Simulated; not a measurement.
ClH3Sn···H2

Input file:

```
crystal:
  periodic: [false, false, false]
  atoms:
    - { symbol: Sn, position_ang: [0.0, 0.0, 0.0] }
    - { symbol: H, position_ang: [0.0, 0.0, 2.09] }
    - { symbol: H, position_ang: [1.6408, 0.0, -0.5794] }
    - { symbol: H, position_ang: [-0.8195, 1.4198, -0.5794] }
    - { symbol: H, position_ang: [-0.8195, -1.4198, -0.5794] }
    - { symbol: Cl, position_ang: [-2.5717, 0.0, 0.8545] }
    - { symbol: H, position_ang: [-1.0358, 0.0, 2.0916] }
basis:
  gaussian: { orbitals: def2-SVP }
hamiltonian:
  xc: pbe0
  dispersion: d4
relax:
  f_tol: 0.15
  max_steps: 25
  restrain:
    - { distance: [0, 5], at: 2.41, k: 30.0 }
    - { distance: [6, 1], at: 0.66, k: 30.0 }
    - { distance: [0, 1], at: 2.94, k: 30.0 }
    - { distance: [6, 5], at: 2.57, k: 30.0 }
output:
  orbitals: {}
```

Command:

```sh
dft run input.yaml --threads 2 --pin off --max-ram 3072MiB --backend cpu --events-out ev --progress --plain --runs-dir out
```

The fields are those of the run's last geometry, not of the input's.

Core potentials replace the inner electrons of Sn; not at a stationary point (largest force 1.7 eV/Å).

Theory: RKS PBE0-D4/def2-SVP.

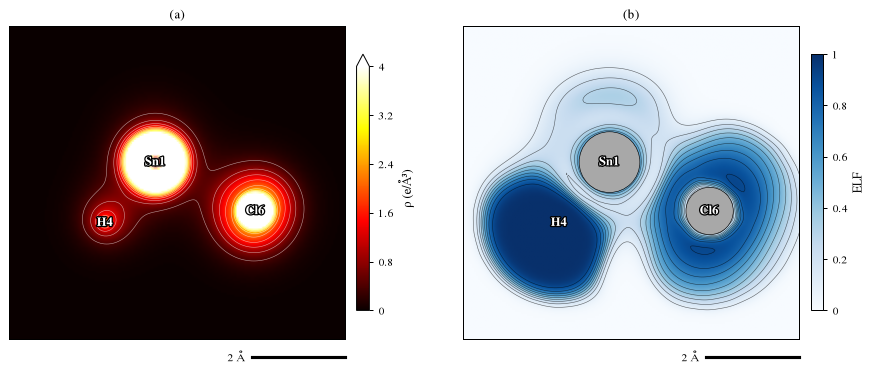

Figure 1. (a) electron density; (b) ELF on the plane of atoms H4, Sn1 and Cl6. Grey discs cover the atomic cores in the ELF map.

Interpret the plot.

Atoms in the plane: Sn, H and Cl.
Sn–Cl (2.40 Å): the density is about 0.5 e/Å³ at the midpoint; the ELF peaks at about 0.80 in the valence shell of Cl, 0.8 Å from its nucleus, and drops to about 0.15 between the two atoms.
Sn–H (1.71 Å): the density is about 1.1 e/Å³ at the midpoint; the ELF climbs to about 1 towards the hydrogen.
The ELF also peaks beside Cl6, away from the bonds: lone-pair regions.

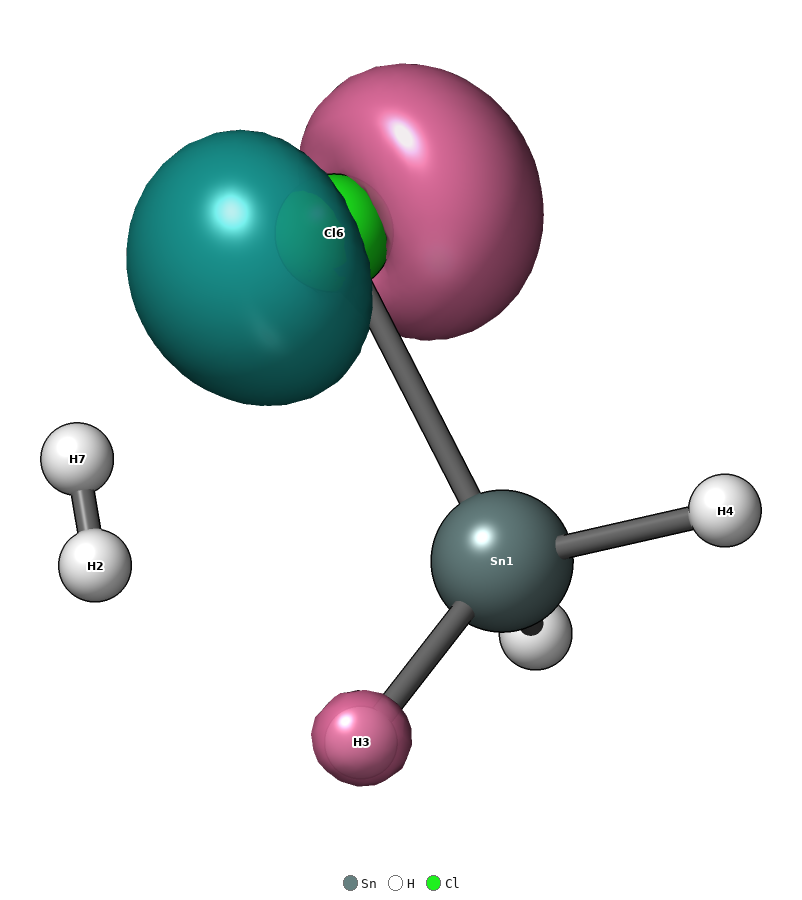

Figure 2. The HOMO−1 at ±0.2 Å⁻³ᐟ² (teal and pink are the two phases), seen at a tilt.

What is the character of this orbital?

By Hirshfeld shares it lies mainly on Cl6 (about 80 %) and Sn1 (about 10 %); largely a lone pair of Cl6. Its energy is −8.47 eV.

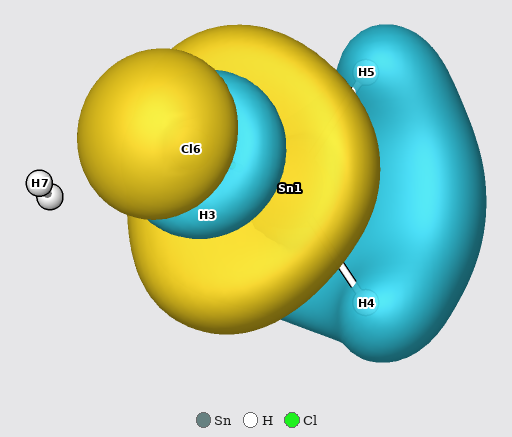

Figure 3. One frontier orbital at ±0.08 Å⁻³ᐟ² (yellow and cyan are the two phases), seen from one side.

Which orbital is it: HOMO or LUMO?

The LUMO, at −1.00 eV. By Hirshfeld shares it lies mainly on Sn1 (about 55 %), Cl6 (about 25 %) and H3 (about 5 %).

Cost: the PBE0-D4/def2-SVP relaxation behind this (7 atoms in its input) took 14 s (wall time) on 2 threads of Arm Neoverse V1, with a peak memory of 0.14 GiB. The host was shared with other jobs. The program was a development build.
